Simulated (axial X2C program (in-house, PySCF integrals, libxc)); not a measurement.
# Relativistic diatomic calculation, with input and output: InNa⁻

- system: InNa⁻, single determinant with Ω = 3/2.
- method: HF, two-component X2C with atomic mean-field Coulomb and Gaunt terms, In dyall-acv3z, Na dyall-av3z (cores contracted) (axial X2C program (in-house, PySCF integrals, libxc))

The input:
```
{"zs": [49, 11], "q": -1, "bas": ["dyall-acv3z", "dyall-av3z"], "levels": ["PBE0", "HF", "PBEsol"], "cc": true, "r0": 2.97, "thr": -1.0, "nmax": 90, "npts": 10, "nst": 2, "ntry": 6}
```

The line is the task of a batch: nuclear charges, charge, bases, the levels to run, a first guess of the distance and further settings. This report covers HF with spin-orbit coupling. The log is that of the reference distance 3.282 Å.

The run was one of a batch that the task file lists, launched with:
```bash
python <driver script> task.json out
```

Log:
```
two-component X2C + atomic mean field  HF
basis functions 221  fitting functions 1122  grid points 5088
iter        total energy     max residual
   1      -6037.893045283     3.66e-01
   2      -6037.919414442     7.54e-03
   3      -6037.922797053     2.80e-02
   4      -6037.924841335     2.52e-02
   5      -6037.925350878     7.31e-03
   6      -6037.925514957     4.55e-03
   7      -6037.925534327     1.39e-03
   8      -6037.925542962     5.09e-04
   9      -6037.925547891     9.03e-04
  10      -6037.925549957     4.86e-04
  11      -6037.925551674     1.11e-04
  12      -6037.925552395     2.65e-04
  13      -6037.925552694     1.44e-04
  14      -6037.925552797     1.89e-05
  15      -6037.925552828     3.46e-05
  16      -6037.925552837     2.13e-05
  17      -6037.925552839     3.20e-06
  18      -6037.925552841     5.99e-06
  19      -6037.925552841     5.34e-06
  20      -6037.925552841     1.55e-06
converged
one-electron -8497.72823974  Coulomb 2548.93596167  exact exchange -172.74852569  xc functional 0.00000000  nuclear repulsion 86.90631221  atomic mean-field constant -3.29106129
correlated 5  virtual 331  natural virtual 86  E(MP2) -0.047379341  MP2 remainder -0.000931024
iter   CCSD correlation   residual
   1     -0.055995452   1.23e-01
   2     -0.060491100   6.11e-02
   3     -0.061621728   3.36e-02
   4     -0.062161621   2.19e-02
   5     -0.062526562   1.51e-02
   6     -0.062770918   8.46e-03
   7     -0.062868108   3.88e-03
   8     -0.062857598   1.90e-03
   9     -0.062867662   1.10e-03
  10     -0.062871476   6.90e-04
  11     -0.062874073   4.19e-04
  12     -0.062870783   2.48e-04
  13     -0.062872150   1.55e-04
  14     -0.062872647   9.01e-05
  15     -0.062872821   4.48e-05
  16     -0.062872288   2.38e-05
  17     -0.062872064   1.15e-05
  18     -0.062872052   5.20e-06
(T) -0.003307820086166336  T1 0.0940  D1 0.1855  max T2 0.098
```

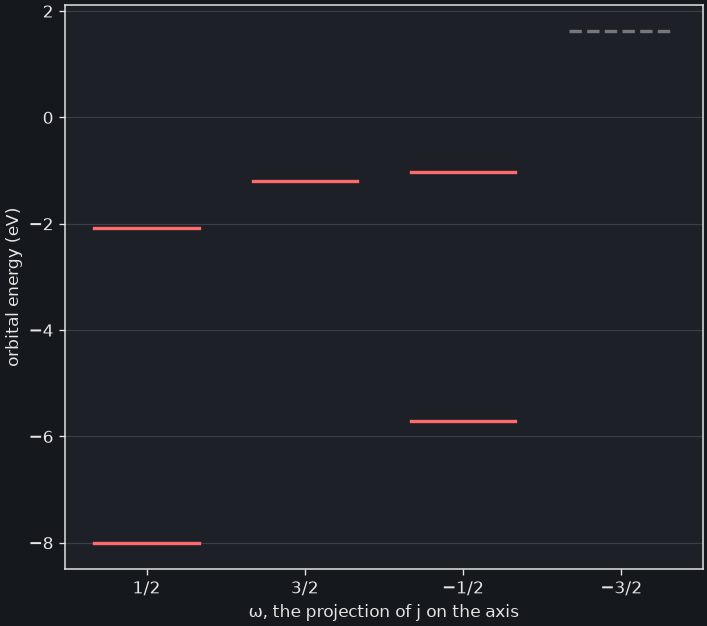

Orbital energies near the frontier at 3.28 Å, filled (solid) and empty (dashed). The highest filled spinor (−1/2; 56 % Na s, 26 % Na p) lies at −1.02 eV, the lowest empty one (−3/2; 100 % Na p) at 1.63 eV.

Outcome:

- outcome: not converged in a step after the SCF shown
- hardware: 1 thread of Intel Xeon (Sapphire Rapids), 64 GiB of memory available, shared host
- wall time: 8.5 s
- peak memory: 0.51 GiB

What went wrong:

The SCF whose log is shown converged, but a later step did not. The run therefore gave no full result. Hartree–Fock lacks correlation, so it usually binds too weakly.
